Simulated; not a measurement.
# Geometry relaxation of CH₆Sn

The run: geometry relaxation of CH₆Sn. Method and program: RHF/def2-SVP.

The input holds or restrains some coordinates. It belongs to a series of runs on one base structure; here: pulled along the bonds that form and break, towards end A.

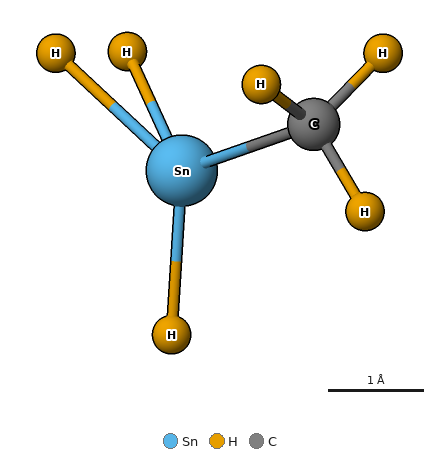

Fig. 1: The starting structure (ball-and-stick view, seen at a tilt). Sticks mark near contacts. Bond lengths as drawn: C–H 1.11 Å, C–Sn 2.15 Å and H–Sn 1.74 to 1.94 Å.

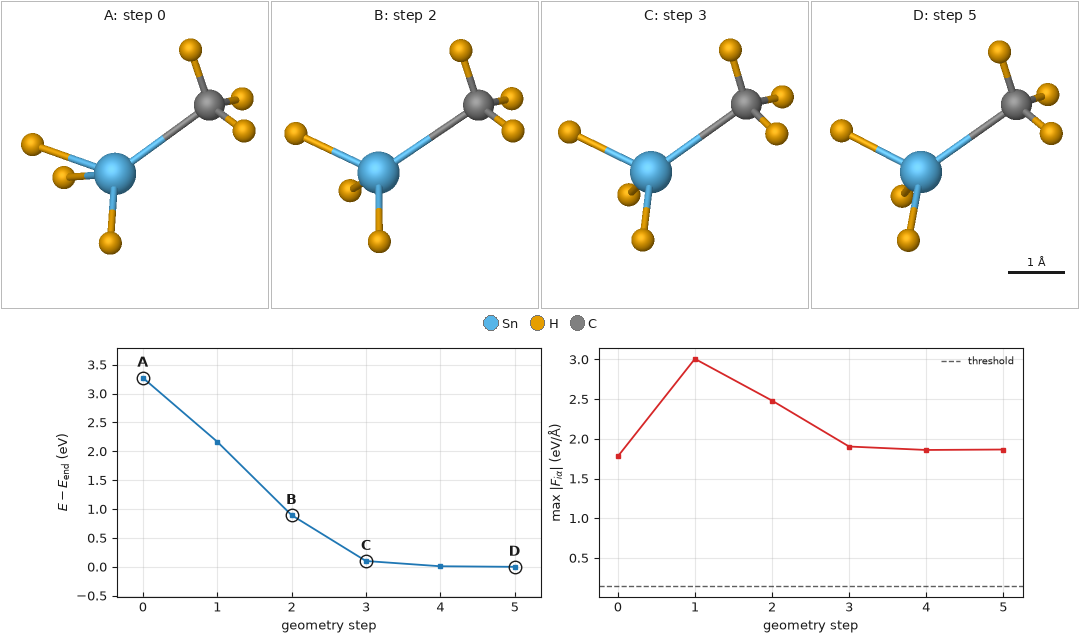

Fig. 2: Frames of the restrained relaxation (ball-and-stick view, seen at a tilt) above the curves, on which the letters mark them (the first geometry is step 0 here and step 1 in the log).

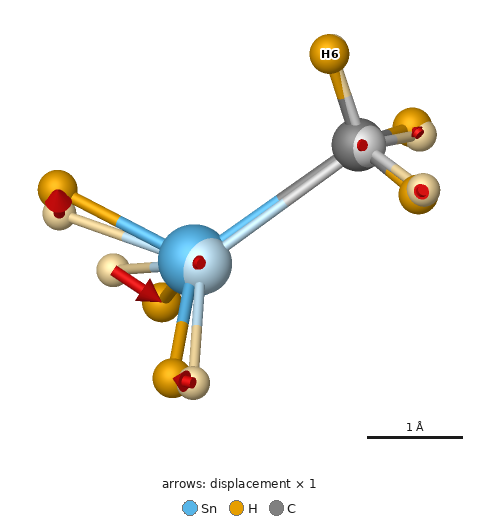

Fig. 3: Start (faint) and end (solid) with the displacements as red arrows, at true length (ball-and-stick view, seen at a tilt). The two geometries are laid on each other by the best rigid fit. After 5 geometry steps the energy has fallen by 3.274 eV. Largest force component: 1.8 eV/Å at the start, 1.9 eV/Å at the end. H3 moves most after the best rigid fit: 0.61 Å. Largest moves by element: H 0.61 Å, Sn 0.12 Å, C 0.08 Å. Distances before and after: Sn1–H2 1.940 → 1.712 Å, Sn1–H4 1.739 → 1.703 Å, C5–H6 1.110 → 1.089 Å, Sn1–C5 2.148 → 2.156 Å. Among the angles that change: H2–Sn1–H3 30.2° → 68.8°, H2–Sn1–H4 123.9° → 115.0°, H2–Sn1–C5 123.9° → 119.3°. (Atoms are counted from 1 in the order of the input.)

The input that produced these results follows, with the program's output.

Input file
```yaml
crystal:
  periodic: [false, false, false]
  atoms:
    - { symbol: Sn, position_ang: [0.0, 0.0, 0.0] }
    - { symbol: H, position_ang: [1.2376, 0.0, 1.4939] }
    - { symbol: H, position_ang: [1.8209, 0.0, 0.6694] }
    - { symbol: H, position_ang: [-0.8195, 1.4198, -0.5794] }
    - { symbol: C, position_ang: [-1.0126, -1.7544, -0.716] }
    - { symbol: H, position_ang: [-1.5123, -2.2661, 0.1329] }
    - { symbol: H, position_ang: [-1.7727, -1.4617, -1.4701] }
    - { symbol: H, position_ang: [-0.2768, -2.4431, -1.1811] }
basis:
  gaussian: { orbitals: def2-SVP }
hamiltonian:
  xc: hf
relax:
  f_tol: 0.15
  max_steps: 25
  restrain:
    - { distance: [1, 2], at: 1.86, k: 30.0 }
    - { distance: [0, 1], at: 1.74, k: 30.0 }
    - { distance: [0, 2], at: 1.74, k: 30.0 }
```

Launched with:
```bash
dft run input.yaml --threads 1 --pin off --max-ram 2048MiB --backend cpu --events-out ev --progress --plain --runs-dir out
```

Log
```
The last accepted step is kept in [file] (removed where the run ends without a failure and the disk answers)
Engine: dft, aarch64-unknown-linux-gnu
Functional definition: HF
  exchange = exact_x
  correlation = 0
864 factors; integrals over basis functions are off by at most 3.5e-4 eV
mean field evaluation 1: about -6923.5170 eV, gradient 2.0e1 eV
mean field evaluation 2: about -6923.5851 eV, gradient 2.0e1 eV
mean field evaluation 4: about -6924.9158 eV, gradient 2.2e0 eV
mean field evaluation 8: about -6924.9367 eV, gradient 4.5e-4 eV
mean field evaluation 16: about -6914.9419 eV, gradient 1.5e1 eV
mean field -6924.93667596 eV, -254.4867289510 hartree, gradient 1.8e-5 eV, S^2 0.000000; 0 other end points of the search recorded, 0 dependent functions left out
the calculation of the forces begins
reference -6924.93667596 eV, -254.4867289510 hartree; 17, 17 occupied and 53, 53 virtual orbitals, 864 factors
relax step   1: F+E_penalty+E_count = -6924.93667596 eV  Δ(F+E_penalty+E_count) = +0.000e0 eV  max|allowed force component| = 1.779e0 eV/Å  E_restraint = 12.03821292 eV  max|allowed force component, restraints' pulls added| = 2.464e1 eV/Å  Δτ_max = 0.0000 Å  (50 SCF iters, accepted)
  distance H 1 - H 2 = 1.0100 Å
  distance Sn 0 - H 1 = 1.9399 Å
  distance Sn 0 - H 2 = 1.9400 Å
these checks for a lower state are left out or cut short: starts, cluster_reference, orbital_swaps, neighbouring_geometries, increment
864 factors; integrals over basis functions are off by at most 3.5e-4 eV
mean field evaluation 32: about -6926.0433 eV, gradient 5.0e-5 eV
mean field -6926.04326129 eV, -254.5273952116 hartree, gradient 5.0e-5 eV, S^2 0.000000; 0 other end points of the search recorded, 0 dependent functions left out
the calculation of the forces begins
reference -6926.04326129 eV, -254.5273952116 hartree; 17, 17 occupied and 53, 53 virtual orbitals, 864 factors
relax step   2: F+E_penalty+E_count = -6926.04326129 eV  Δ(F+E_penalty+E_count) = -1.107e0 eV  max|allowed force component| = 3.007e0 eV/Å  E_restraint = 3.85986101 eV  max|allowed force component, restraints' pulls added| = 1.557e1 eV/Å  Δτ_max = 0.1950 Å  (28 SCF iters, accepted)
  distance H 1 - H 2 = 1.3799 Å
  distance Sn 0 - H 1 = 1.8559 Å
  distance Sn 0 - H 2 = 1.8557 Å
these checks for a lower state are left out or cut short: starts, cluster_reference, orbital_swaps, neighbouring_geometries, increment
864 factors; integrals over basis functions are off by at most 3.8e-4 eV
mean field -6927.31475422 eV, -254.5741217151 hartree, gradient 1.2e-5 eV, S^2 0.000000; 0 other end points of the search recorded, 0 dependent functions left out
the calculation of the forces begins
reference -6927.31475422 eV, -254.5741217151 hartree; 17, 17 occupied and 53, 53 virtual orbitals, 864 factors
relax step   3: F+E_penalty+E_count = -6927.31475422 eV  Δ(F+E_penalty+E_count) = -1.271e0 eV  max|allowed force component| = 2.482e0 eV/Å  E_restraint = 0.25237730 eV  max|allowed force component, restraints' pulls added| = 5.346e0 eV/Å  Δτ_max = 0.1983 Å  (28 SCF iters, accepted)
  distance H 1 - H 2 = 1.7491 Å
  distance Sn 0 - H 1 = 1.7876 Å
  distance Sn 0 - H 2 = 1.7876 Å
these checks for a lower state are left out or cut short: starts, cluster_reference, orbital_swaps, neighbouring_geometries, increment
864 factors; integrals over basis functions are off by at most 3.4e-4 eV
mean field -6928.10943782 eV, -254.6033257985 hartree, gradient 2.5e-5 eV, S^2 0.000000; 0 other end points of the search recorded, 0 dependent functions left out
the calculation of the forces begins
reference -6928.10943782 eV, -254.6033257985 hartree; 17, 17 occupied and 53, 53 virtual orbitals, 864 factors
relax step   4: F+E_penalty+E_count = -6928.10943782 eV  Δ(F+E_penalty+E_count) = -7.947e-1 eV  max|allowed force component| = 1.903e0 eV/Å  E_restraint = 0.05194640 eV  max|allowed force component, restraints' pulls added| = 1.161e0 eV/Å  Δτ_max = 0.1957 Å  (28 SCF iters, accepted)
  distance H 1 - H 2 = 1.9161 Å
  distance Sn 0 - H 1 = 1.7273 Å
  distance Sn 0 - H 2 = 1.7275 Å
these checks for a lower state are left out or cut short: starts, cluster_reference, orbital_swaps, neighbouring_geometries, increment
864 factors; integrals over basis functions are off by at most 3.3e-4 eV
mean field -6928.20023743 eV, -254.6066626229 hartree, gradient 1.8e-5 eV, S^2 0.000000; 0 other end points of the search recorded, 0 dependent functions left out
the calculation of the forces begins
reference -6928.20023743 eV, -254.6066626229 hartree; 17, 17 occupied and 53, 53 virtual orbitals, 864 factors
relax step   5: F+E_penalty+E_count = -6928.20023743 eV  Δ(F+E_penalty+E_count) = -9.080e-2 eV  max|allowed force component| = 1.860e0 eV/Å  E_restraint = 0.10495374 eV  max|allowed force component, restraints' pulls added| = 1.580e-1 eV/Å  Δτ_max = 0.0426 Å  (28 SCF iters, accepted)
  distance H 1 - H 2 = 1.9345 Å
  distance Sn 0 - H 1 = 1.7130 Å
  distance Sn 0 - H 2 = 1.7131 Å
these checks for a lower state are left out or cut short: starts, cluster_reference, orbital_swaps, neighbouring_geometries, increment
864 factors; integrals over basis functions are off by at most 3.2e-4 eV
mean field -6928.21019009 eV, -254.6070283764 hartree, gradient 1.8e-5 eV, S^2 0.000000; 0 other end points of the search recorded, 0 dependent functions left out
the calculation of the forces begins
reference -6928.21019009 eV, -254.6070283764 hartree; 17, 17 occupied and 53, 53 virtual orbitals, 864 factors
relax step   6: F+E_penalty+E_count = -6928.21019009 eV  Δ(F+E_penalty+E_count) = -9.953e-3 eV  max|allowed force component| = 1.865e0 eV/Å  E_restraint = 0.10749794 eV  max|allowed force component, restraints' pulls added| = 7.161e-2 eV/Å  Δτ_max = 0.0623 Å  (28 SCF iters, accepted)
  distance H 1 - H 2 = 1.9349 Å
  distance Sn 0 - H 1 = 1.7121 Å
  distance Sn 0 - H 2 = 1.7120 Å
864 factors; integrals over basis functions are off by at most 3.2e-4 eV
mean field evaluation 64: about -6926.9381 eV, gradient 2.0e1 eV
mean field -6928.21019009 eV, -254.6070283764 hartree, gradient 1.8e-5 eV, S^2 0.000000; 1 other end points of the search recorded, 0 dependent functions left out
the calculation of the forces begins
reference -6928.21019009 eV, -254.6070283764 hartree; 17, 17 occupied and 53, 53 virtual orbitals, 864 factors
Total energy: -6928.21019009 eV, -254.6070283764 hartree
Atom 0 at     0.097261    -0.018662     0.076761 Å, force     1.107290     0.068218     0.744803 eV/Å
Atom 1 at     0.735405    -0.043329     1.665286 Å, force    -1.552622    -0.068265     1.102782 eV/Å
Atom 2 at     1.809068    -0.000965     0.056201 Å, force     0.421450     0.022148    -1.865447 eV/Å
Atom 3 at    -0.644230     1.445877    -0.377450 Å, force     0.014692    -0.018660     0.014310 eV/Å
Atom 4 at    -0.945619    -1.752089    -0.668706 Å, force     0.023959     0.024228     0.003014 eV/Å
Atom 5 at    -1.518372    -2.221880     0.129722 Å, force    -0.007121     0.008086     0.000260 eV/Å
Atom 6 at    -1.627409    -1.437338    -1.457821 Å, force    -0.016830    -0.043845    -0.013798 eV/Å
Atom 7 at    -0.241505    -2.477113    -1.074391 Å, force     0.009183     0.008090     0.014075 eV/Å
Dipole moment:    -0.290630    -0.155481    -0.197581 e Å
```

Trajectory as extended XYZ (Å, eV, eV/Å), 6 frames, from step=1 to step=6
```
8
Properties=species:S:1:pos:R:3:forces:R:3 step=1 energy=-6924.93668
Sn    0.0000    0.0000    0.0000    0.8548   0.7989   0.5605
H     1.2376    0.0000    1.4939   -1.7787   0.0362   0.1976
H     1.8209    0.0000    0.6694   -0.4071   0.0507  -1.7477
H    -0.8195    1.4198   -0.5794    0.9095  -0.1898   0.6504
C    -1.0126   -1.7544   -0.7160    0.1524  -1.5454   0.2463
H    -1.5123   -2.2661    0.1329    0.3033   0.3077  -0.7159
H    -1.7727   -1.4617   -1.4701    0.6319   0.1349   0.5390
H    -0.2768   -2.4431   -1.1811   -0.6660   0.4069   0.2698
8
Properties=species:S:1:pos:R:3:forces:R:3 step=2 energy=-6926.04326
Sn    0.0728    0.0071    0.0509    1.5345   0.1948   1.0744
H     1.0806    0.0006    1.6093   -2.8954   0.0526   0.8182
H     1.8775    0.0008    0.4828   -0.1948   0.0609  -3.0075
H    -0.8035    1.4145   -0.5680    0.8871  -0.4935   0.6327
C    -1.0067   -1.7620   -0.7107    0.2408  -0.1386   0.1533
H    -1.5103   -2.2653    0.1273    0.2029   0.1228  -0.3611
H    -1.7635   -1.4590   -1.4624    0.5690   0.0604   0.5096
H    -0.2822   -2.4421   -1.1796   -0.3440   0.1406   0.1805
8
Properties=species:S:1:pos:R:3:forces:R:3 step=3 energy=-6927.31475
Sn    0.1473    0.0013    0.1041    0.7537   0.0990   0.5298
H     0.9151    0.0027    1.7184   -2.4015   0.0286   0.6438
H     1.9252    0.0032    0.2904   -0.1927   0.0355  -2.4821
H    -0.7810    1.3940   -0.5519    0.9570  -0.6447   0.6817
C    -0.9971   -1.7504   -0.7051    0.4435   0.1472   0.3063
H    -1.5046   -2.2610    0.1217    0.1575   0.0815  -0.1842
H    -1.7532   -1.4569   -1.4531    0.4622   0.2116   0.3886
H    -0.2871   -2.4385   -1.1748   -0.1797   0.0413   0.1162
8
Properties=species:S:1:pos:R:3:forces:R:3 step=4 energy=-6928.10944
Sn    0.1027   -0.0185    0.0726    1.6734  -0.5271   1.1764
H     0.7233    0.0039    1.6843   -1.6929  -0.0372   0.9057
H     1.8293    0.0067    0.1197    0.2831  -0.0301  -1.9033
H    -0.6286    1.3866   -0.4425   -0.2253   0.5080  -0.1528
C    -0.9369   -1.7623   -0.6635   -0.3239   0.1777  -0.2496
H    -1.4805   -2.2729    0.1343    0.0936   0.0784  -0.0421
H    -1.6651   -1.3734   -1.3908    0.1778  -0.3039   0.1767
H    -0.2797   -2.4756   -1.1645    0.0142   0.1342   0.0890
8
Properties=species:S:1:pos:R:3:forces:R:3 step=5 energy=-6928.20024
Sn    0.1078   -0.0282    0.0784    1.1941  -0.0176   0.8144
H     0.7162   -0.0133    1.6797   -1.5844  -0.0704   1.0607
H     1.8206    0.0015    0.0915    0.4401  -0.0313  -1.8599
H    -0.6299    1.4108   -0.4190   -0.0491   0.1580  -0.0281
C    -0.9430   -1.7541   -0.6695   -0.0800   0.0366  -0.0572
H    -1.4843   -2.2475    0.1374    0.0166  -0.0018  -0.0166
H    -1.6612   -1.4073   -1.4164    0.0595  -0.1083   0.0529
H    -0.2617   -2.4673   -1.1326    0.0033   0.0347   0.0338
8
Properties=species:S:1:pos:R:3:forces:R:3 step=6 energy=-6928.21019
Sn    0.0973   -0.0187    0.0768    1.1073   0.0682   0.7448
H     0.7354   -0.0433    1.6653   -1.5526  -0.0683   1.1028
H     1.8091   -0.0010    0.0562    0.4214   0.0221  -1.8654
H    -0.6442    1.4459   -0.3775    0.0147  -0.0187   0.0143
C    -0.9456   -1.7521   -0.6687    0.0240   0.0242   0.0030
H    -1.5184   -2.2219    0.1297   -0.0071   0.0081   0.0003
H    -1.6274   -1.4373   -1.4578   -0.0168  -0.0438  -0.0138
H    -0.2415   -2.4771   -1.0744    0.0092   0.0081   0.0141
```

Key numbers

| quantity | value |
| --- | --- |
| outcome | converged under the restraints of the input |
| total energy | −6928.2102 eV |
| mean-field energy | −6928.2102 eV |
| largest force (length of the vector) at the end, held atoms and coordinates included | 1.913 eV/Å |
| hardware | 1 thread of Arm Neoverse V2, 24 GiB of memory available, shared host |
| wall time | 7.6 s |
| peak memory | 0.12 GiB |
